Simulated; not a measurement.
# H9PSi2: the cost of one run

Program: an electronic-structure code. Level of theory: RKS revPBE-D4/6-31G*. These are calculated values, not measurements.

## (1) The structure to begin with

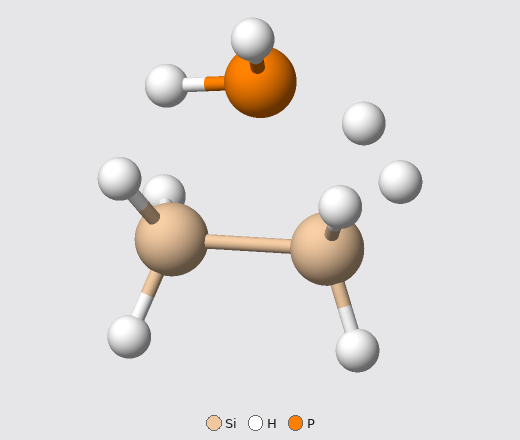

The starting structure, seen from a chosen angle (silicon light orange, hydrogen white, phosphorus orange).

Coordinates:

```xyz
12

Si    0.0000    0.0000    0.0000
H     0.0000    0.0000    1.8100
H     1.3768    0.0000   -0.4862
H    -0.6877    1.1914   -0.4862
Si   -1.0456   -1.8115   -0.7393
H    -1.7029   -2.4846    0.3772
H    -2.0454   -1.4265   -1.7311
H    -0.0777   -2.7173   -1.3511
P     0.9228   -2.1650    0.7820
H     0.0303   -3.2136    0.4353
H     2.1821   -2.3934    0.1669
H     0.3721   -0.8731    1.8858
```

## (2) Pulling towards end A

Springs on the bonds that form and break draw the guess towards this end; the thresholds are loose.

Input file input.yaml:

```yaml
crystal:
  periodic: [false, false, false]
  atoms:
    - { symbol: Si, position_ang: [0.0, 0.0, 0.0] }
    - { symbol: H, position_ang: [0.0, 0.0, 1.81] }
    - { symbol: H, position_ang: [1.3768, 0.0, -0.4862] }
    - { symbol: H, position_ang: [-0.6877, 1.1914, -0.4862] }
    - { symbol: Si, position_ang: [-1.0456, -1.8115, -0.7393] }
    - { symbol: H, position_ang: [-1.7029, -2.4846, 0.3772] }
    - { symbol: H, position_ang: [-2.0454, -1.4265, -1.7311] }
    - { symbol: H, position_ang: [-0.0777, -2.7173, -1.3511] }
    - { symbol: P, position_ang: [0.9228, -2.165, 0.782] }
    - { symbol: H, position_ang: [0.0303, -3.2136, 0.4353] }
    - { symbol: H, position_ang: [2.1821, -2.3934, 0.1669] }
    - { symbol: H, position_ang: [0.3721, -0.8731, 1.8858] }
basis:
  gaussian: { orbitals: "6-31G*" }
hamiltonian:
  xc: revpbe
  dispersion: d4
relax:
  f_tol: 0.15
  max_steps: 25
  restrain:
    - { distance: [0, 8], at: 3.38, k: 30.0 }
    - { distance: [11, 1], at: 1.86, k: 30.0 }
    - { distance: [0, 1], at: 1.46, k: 30.0 }
    - { distance: [11, 8], at: 1.42, k: 30.0 }
```

Launch:

```console
> dft run input.yaml --threads 1 --pin off --max-ram 2048MiB --backend cpu --events-out ev --progress --plain --runs-dir out
```

What time and memory should one allow on 1 thread of AMD EPYC 7B13 (Zen 3), shared host?

About 28 s, with a peak of 0.15 GiB.
